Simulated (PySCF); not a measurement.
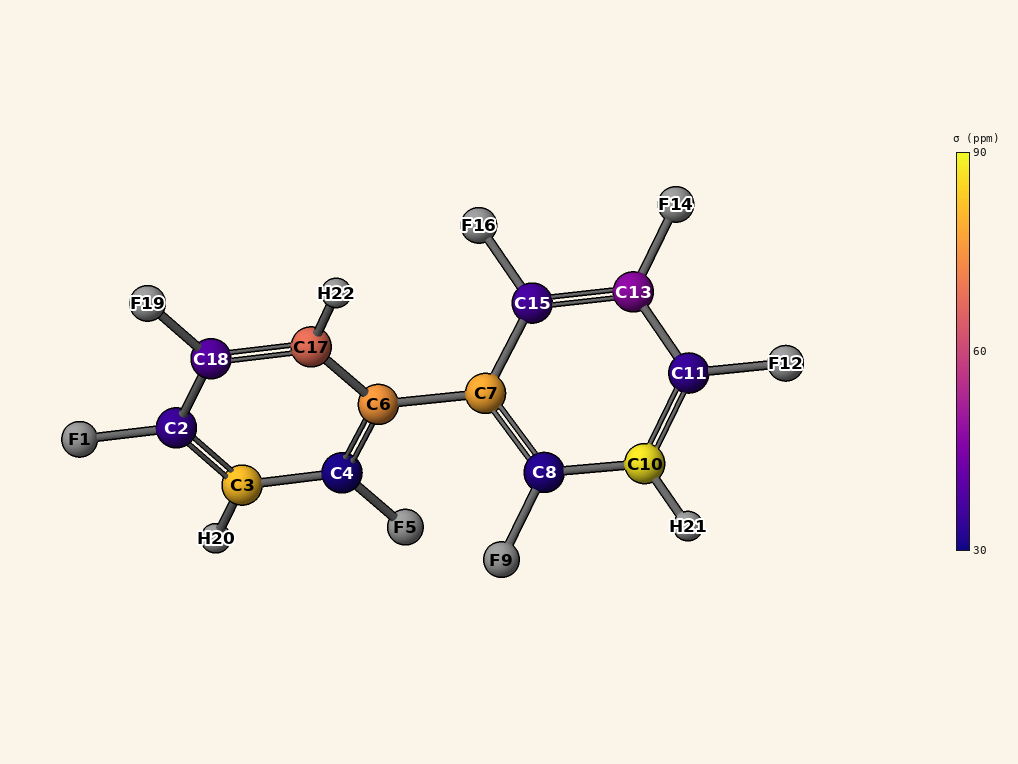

Atoms are coloured by their isotropic NMR shieldings (C only, the others grey). The computed structure is the end point of a GFN2-xTB optimisation. No frequency run is at hand to confirm it as a minimum. Level of theory: GIAO OPBE/pcSseg-1 NMR shielding, non-relativistic, gas phase (PySCF 2.14.0).

Give the isotropic NMR shieldings of the C atoms atom by atom.

```csv
atom,σ (ppm)
C2,35.2
C3,82.0
C4,31.2
C6,75.9
C7,78.5
C8,32.5
C10,87.3
C11,34.7
C13,47.7
C15,37.0
C17,68.3
C18,39.1
```

Timing: the OPBE/pcSseg-1 NMR shielding run behind this (22 atoms in its input) took 23 s of wall time on one thread of Arm Neoverse V2, with a peak memory of 0.6 GiB. The host was shared with other jobs, which can slow a run.
